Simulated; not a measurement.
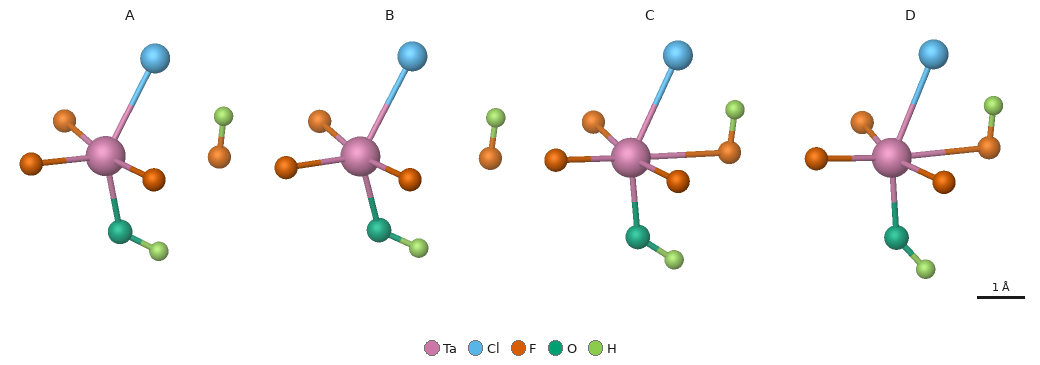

4 geometries from one relaxation of TaH2OClF4, in shuffled order. A ball-and-stick model, seen at a tilt.

The run was meant to prepare an end point of a later path (reaction) calculation, from a guessed geometry; whether the relaxed structure still is that end point isn't judged here.

These are results of an electronic-structure code, RKS revPBE/def2-SVP, not measurements. (no spin polarisation; force threshold 0.03 eV/Å; at most 50 steps)

### Put them in the order of the run, from the start to the converged end.

B, A, C, D. They are steps 0, 2, 5, 13, at +23.0 kJ/mol, +13.7 kJ/mol, +2.88 kJ/mol relative to the last. The largest move after the best rigid fit is that of an H atom, 0.58 Å. By element the largest moves are H 0.58 Å, F 0.54 Å, Ta 0.27 Å, O 0.18 Å, Cl 0.15 Å. Near-neighbour distances that change, for instance: F–Ta 3.125 → 2.383 Å, H–Ta 3.224 → 2.587 Å, F–H 0.934 → 0.972 Å, Cl–Ta 2.445 → 2.450 Å. New bonds form, among them: F–Ta (3.12 → 2.38 Å). Bond angles that change, for instance: Cl–Ta–O 133.4° → 152.3°, Cl–Ta–F 118.0° → 104.1°, Ta–O–H 130.7° → 142.7°. The energy falls by 23.0 kJ/mol in 12 accepted moves (13 points after the start). Largest force component: 0.74 eV/Å at the start, 0.014 eV/Å at the end. The line search rejected the trial step at point 4 of the run, counted from 0.

Limits of the set-up: the start holds two separate molecules, 2.5 Å apart at their closest, whose relative position is a soft coordinate and is computed without a dispersion correction.

Run time: the revPBE/def2-SVP relaxation behind this (9 atoms in its input) took 26 s of wall time on 4 threads of Intel Xeon Platinum 8259CL (Skylake/Cascade Lake), with a peak memory of 0.22 GiB. Launch command: `dft run input.yaml --threads 4 --pin off --max-ram 5120MiB --backend cpu --events-out ev --progress --plain --runs-dir out`. The host was shared, so the time is rough. The program was a development build.
